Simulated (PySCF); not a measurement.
# C₅H₁₃ClSi₂: what the fields show

Input file:

```
{"job": {"kind": "nmr", "xc": "PBE0", "basis": "pcSseg-1"}, "charge": 0, "multiplicity": 1}
C     -3.064455    -0.659649    -1.272128
C     -2.430658    -0.287780    -0.167809
C     -2.958199     0.817761     0.697409
Si    -0.799585    -1.056710     0.407082
Cl    -0.423227    -2.699923    -0.740598
Si     0.931463     0.486142     0.282568
C      2.603216    -0.378838    -0.009851
C      3.780834     0.585995    -0.078399
H     -3.983849    -0.193240    -1.594706
H     -2.694264    -1.452912    -1.899649
H     -2.210713     1.603375     0.801694
H     -3.867240     1.246781     0.281092
H     -3.176093     0.437985     1.694371
H     -1.041844    -1.607436     1.750228
H      1.020455     1.257766     1.533188
H      0.731426     1.479851    -0.785280
H      2.782149    -1.103046     0.787963
H      2.558258    -0.953103    -0.937319
H      3.646679     1.299331    -0.888425
H      3.873050     1.144266     0.850595
H      4.713679     0.050326    -0.248388
```

Command:

```sh
OMP_NUM_THREADS=1 python probes_run.py task.json out
```

Geometry: GFN2-xTB.

The calculation used PBE0/pcSseg-1, SCF density, gas phase, non-relativistic in PySCF 2.14.0.

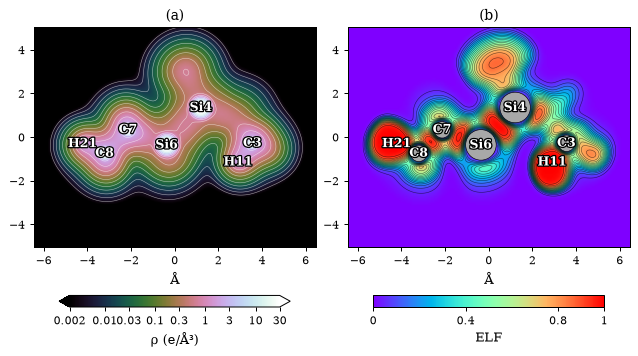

Figure 1. (a) electron density; (b) electron localisation function on the plane of atoms Si4, Si6 and C7. Grey discs cover the atomic cores in the ELF map.

### What do the fields say about this system?

Atoms in the plane: C, Si and H.
C–Si (1.90 Å): ρ is about 0.91 e/Å³ halfway; the ELF peaks at about 0.95 between the atoms; a shared electron pair.
Si–Si (2.32 Å): ρ is about 0.68 e/Å³ halfway; the ELF peaks at about 1 between the atoms: a shared electron pair.
C–H (1.09 Å): ρ is about 2 e/Å³ halfway; the ELF climbs to about 1 towards the hydrogen, as it does in any bond to H; a covalent bond by its length.
C–C (1.52 Å): ρ is about 1.6 e/Å³ halfway; the ELF peaks at about 0.95 between the atoms (a shared electron pair).
The ELF also peaks beside Cl5, away from the bonds: lone-pair regions.

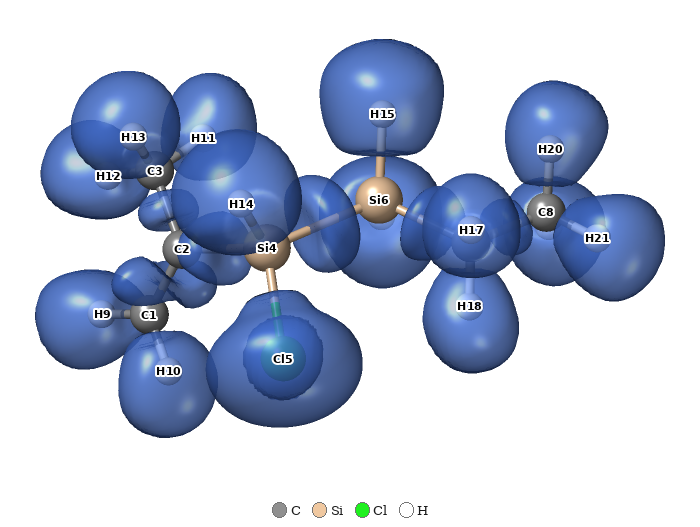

Figure 2. Isosurface of the ELF at 0.75 (blue), seen at a tilt. Core shells and regions of very low density are left out.

### Identify the bonds, lone pairs and shells in this picture.

The ELF exceeds this value in three regions between bonded C–C atoms (shared pairs), two regions between bonded C–Si atoms (shared pairs), one region between bonded Si–Si atoms (shared pairs), 13 regions around hydrogen nuclei and one region on Cl in which the atom's valence shell and bonds are merged.


C–C (1.33 Å): the ELF peaks at about 0.90 between the atoms: a short, multiple covalent bond. C–Si (1.89 Å): the ELF peaks at about 0.95 between the atoms: localised, covalent bonding.

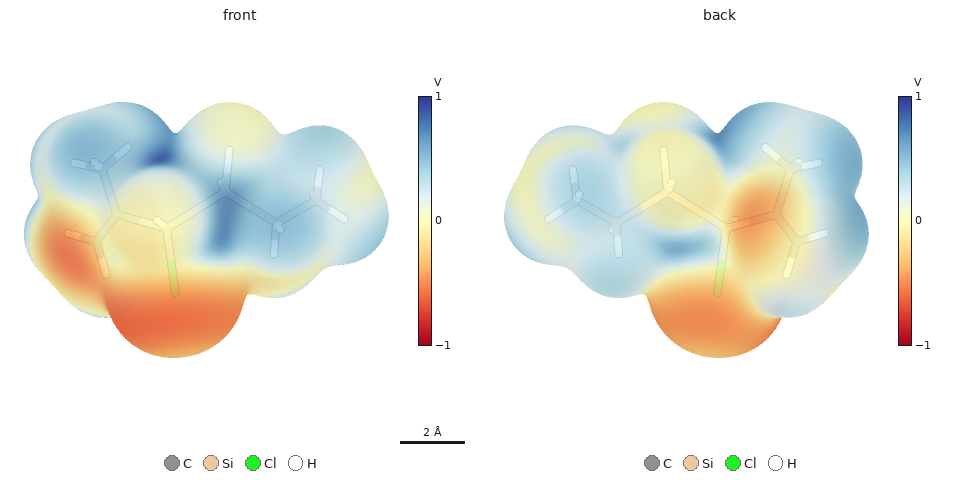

Figure 3. The molecular electrostatic potential painted on the density surface at 0.001 e/bohr³, seen from the front and from behind; red is negative and blue positive.

### Describe the electrostatic potential map.

The most negative region (about −0.6 V) lies over C1 and Cl5, the most positive (about +0.8 V) over Si4 and Si6.

The PBE0/pcSseg-1 NMR shielding run behind this (21 atoms in its input) took 2.9 min on one thread of Intel Xeon at 2.5 GHz, with a peak memory of 1.1 GiB. The host was shared with other jobs, which can slow a run.
